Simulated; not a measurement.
```sh
dft run in.yaml --threads 2 --pin off --events-out ev --progress --plain --max-ram 4352MiB
```

```yaml
crystal:
  periodic: [false, false, false]
  atoms:
    - {symbol: Al, position_ang: [0.186567, 0.330893, -0.947737]}
    - {symbol: C, position_ang: [-0.327558, 2.009922, -1.315225]}
    - {symbol: C, position_ang: [0.503818, -1.294030, -0.025996]}
    - {symbol: Si, position_ang: [0.025291, -1.414887, 1.606179]}
    - {symbol: H, position_ang: [0.398194, 2.818222, -1.363680]}
    - {symbol: H, position_ang: [-1.231762, 2.205110, -1.886867]}
    - {symbol: H, position_ang: [0.980205, -2.145617, -0.504053]}
    - {symbol: H, position_ang: [-0.626025, -0.284084, 2.299430]}
    - {symbol: H, position_ang: [0.205269, -2.613520, 2.461754]}
basis:
  gaussian: {orbitals: def2-TZVPP}
hamiltonian: {xc: pbe0, dispersion: d4}
output: {orbitals: {seedname: orbitals}}
```

What structure does this define?

Formula C2H5AlSi. The point group is Cs. Coordination, clear cases only: 1 C trigonal planar; 1 Si trigonal planar.

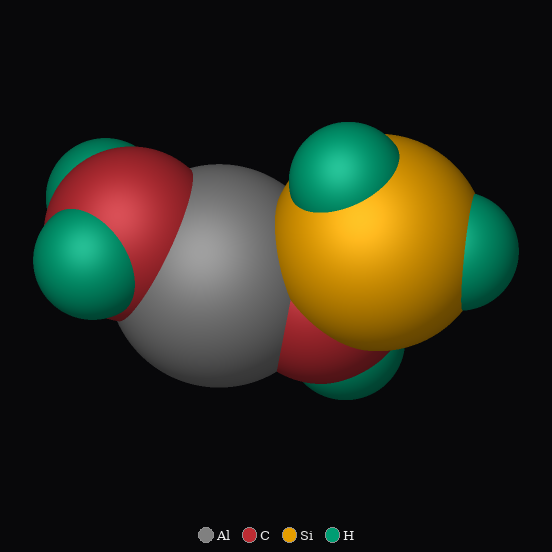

Timing: the PBE0-D4/def2-TZVPP run behind this (9 atoms in its input) took 3.1 s of wall time on 2 threads of AMD EPYC 7B13. The host was shared, so the time is rough. The program was a development build.
